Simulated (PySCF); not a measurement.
**Atomic calculation, with input and output: Ta²⁺**

- system: Ta²⁺, configuration 1s2 2s2 2p6 3s2 3p6 3d10 4s2 4p6 4d10 4f14 5s2 5p6 5d2 6s1, multiplicity 2.
- method: unrestricted PBE0, x2c-TZVPPall plus 1 even-tempered diffuse shell per l, spin-free X2C-1e, Gaussian nucleus (PySCF)

### Input file
```python
from pyscf import gto, scf, dft, mp, cc
import basis_set_exchange as bse
mol = gto.M(atom="Ta 0 0 0", charge=2, spin=1, symmetry="D2h",
            basis=gto.basis.parse(bse.get_basis("x2c-TZVPPall", elements=["Ta"], fmt="nwchem", augment_diffuse=1)),
            nucmod="G")
mf = dft.UKS(mol, xc="PBE0").sfx2c1e()
mf.irrep_nelec = {'Ag': (10, 10), 'B1g': (3, 2), 'B2g': (2, 2), 'B3g': (2, 2), 'Au': (1, 1), 'B1u': (6, 6), 'B2u': (6, 6), 'B3u': (6, 6)}
mf.kernel()
```

The script is an equivalent of what the driver set up; the driver started from orbitals of its own, so the log can be shorter than this script's would be, and it computed the properties (radii, ⟨L²⟩, response) afterwards. It held the occupations shell by shell, which the script's counts by irreducible representation don't always enforce.

### Output (extracts)
```
damping factor = 0
level_shift factor = 0
DIIS = <class 'pyscf.scf.diis.CDIIS'>
diis_start_cycle = 1
diis_space = 10
diis_damp = 0
SCF conv_tol = 1e-09
SCF conv_tol_grad = None
number electrons alpha = 36  beta = 35
XC functionals = PBE0
    C. Adamo and V. Barone.,  J. Chem. Phys. 110, 6158 (1999)
    M. Ernzerhof and G. E. Scuseria.,  J. Chem. Phys. 110, 5029 (1999)
cycle= 1 E= -15604.0892561243  delta_E= -0.0197  |g|= 0.211  |ddm|= 0.444
cycle= 2 E= -15604.0888569989  delta_E= 0.000399  |g|= 0.213  |ddm|= 0.218
cycle= 3 E= -15604.0930276423  delta_E= -0.00417  |g|= 0.00501  |ddm|= 0.106
cycle= 4 E= -15604.093031368  delta_E= -3.73e-06  |g|= 0.000706  |ddm|= 0.0082
cycle= 5 E= -15604.0930314637  delta_E= -9.57e-08  |g|= 3.77e-05  |ddm|= 0.000712
cycle= 6 E= -15604.0930314641  delta_E= -4.66e-10  |g|= 3.25e-06  |ddm|= 0.000166
converged SCF energy = -15604.0930314641  <S^2> = 1.750952  2S+1 = 2.8291002
```

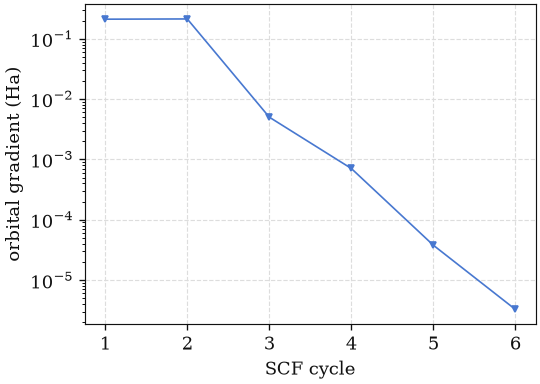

**Figure 1.** Convergence: orbital gradient against the SCF cycle. The residual falls almost steadily, with no more than small rises or pauses. It goes from 0.21 to 3.2×10⁻⁶ in 6 steps.

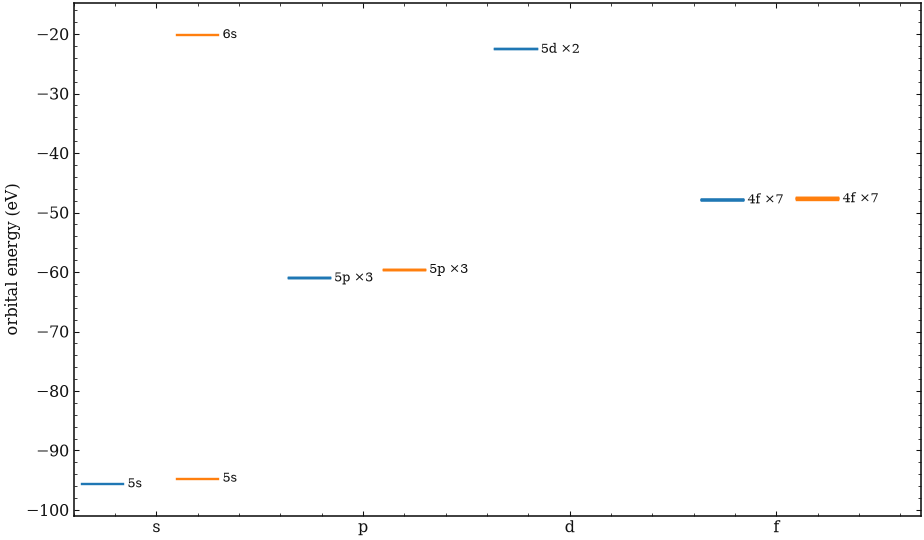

**Figure 2.** Orbital energies of the mean field, from the top down to −95.7 eV, by angular momentum, α spin at the left of each column and β at the right; ×n counts the orbitals under one label. The highest filled orbital is 6s β at −20.1 eV, the lowest empty one d α at −18.8 eV.

### Key numbers

- outcome: converged
- total energy: −15604.0930 hartree
- ⟨S²⟩: 1.751
- ⟨L²⟩: 12.01
- SCF iterations: 6
- hardware: 1 CPU thread, shared host
- CPU time: 5.4 s (integrals apart)

### Remarks

This is not the ground configuration of the species. ⟨S²⟩ is 1.75 where a pure state of this multiplicity has 0.75, so the determinant is spin-contaminated.
